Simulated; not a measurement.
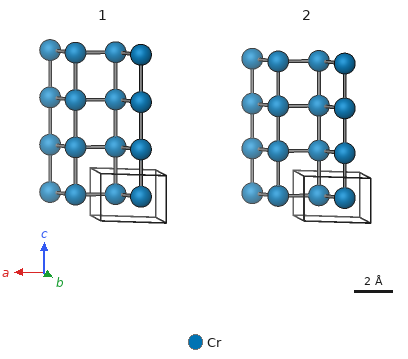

Two geometries of a crystal of Cr (built on the random type) (coarse preliminary run), drawn at one scale. One is the start of a relaxation, the other its converged end. The picture is a ball-and-stick view of the cell of the calculation, repeated 2 × 1 × 4 with one cell outlined, seen from a free direction.

The calculation used DFT PBE, scalar-relativistic, plane waves, PAW. Set-up: plane-wave cutoff 420 eV; k-point mesh 6 × 6 × 6; occupations gaussian; smearing width 0.1 eV; collinear spin; cell and atoms relaxed; force threshold 0.04 eV/Å; at most 70 steps.

Which one is relaxed?

Answer. Structure 2 is the relaxed one. Case: random cell with space group P6/mmm (No. 191). The atoms keep their places relative to the cell (all moves are under 0.005 Å). The drawn cell changes as follows: a = b 3.739 → 3.802 Å (+1.7 %), c 2.530 → 2.397 Å (−5.3 %); the volume changes by −2.0 %. Among the contacts that change: Cr–Cr 2.530 → 2.397 Å, Cr–Cr 2.159 → 2.195 Å. The space group stays P6/mmm (No. 191). Over 3 accepted moves (4 points after the start) the energy falls by 54.6 meV per atom. All forces vanish by symmetry, so only the cell relaxes. Pressure: −3.35 GPa at the start and −0.14 GPa at the end. At 1 point the geometry stayed and the basis and grid were re-selected for the new cell (energy shift of 0.1 meV per atom at most each time). The program noted that the starting moments weren't kept.

Limits of the set-up: the k-point mesh is coarse for a cell with partly filled bands.

Cost: the PBE cell relaxation behind this (2 atoms in its input) took 16 s of wall time on one thread (processor not recorded). The program was a development build.
